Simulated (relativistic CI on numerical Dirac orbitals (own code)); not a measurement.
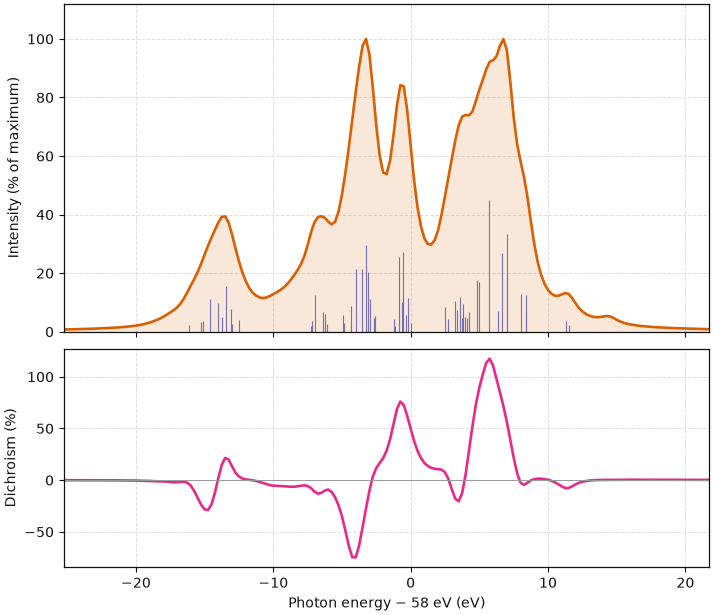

O₂,₃ X-ray absorption of Re⁶⁺, [Xe] 4f¹⁴ 5d, in a field of D3d symmetry with 10Dq = 62,450, Dσ = −690, Dτ = −430 cm⁻¹. Sticks are the strongest transitions, on a scale of their own. Multiplet model: relativistic Dirac–Coulomb–Breit theory, one configuration a step, Slater integrals scaled by 0.8, 300 K, Voigt broadening (Lorentzian 1.5 eV, Gaussian 0.3 eV full widths), computed with a radial Dirac CI code. Dichroism is for the ground state at zero temperature, magnetised by an exchange field of 10 meV on Sz.

Q: What does the spectrum show?

A: The main maxima lie at 44.4 eV (39), 51.5 eV (39), 54.7 eV (100), 57.4 eV (84), 64.7 eV (100) and 69.3 eV (13), heights in % of the largest; the centroid is at 57.5 eV. The ground state has S = 0.50. The circular dichroism (Δm = −1 less Δm = +1) is largest at 63.8 eV, 118 % of the isotropic maximum. The magnetised ground state has ⟨Lz⟩ = 1.12 and ⟨Sz⟩ = −0.50.

Known limits: free-ion energies, so absolute edge positions are off by a few eV from solids; core and valence shell share one n, so the strongest features autoionise and are far broader and can lie several eV off in experiment.
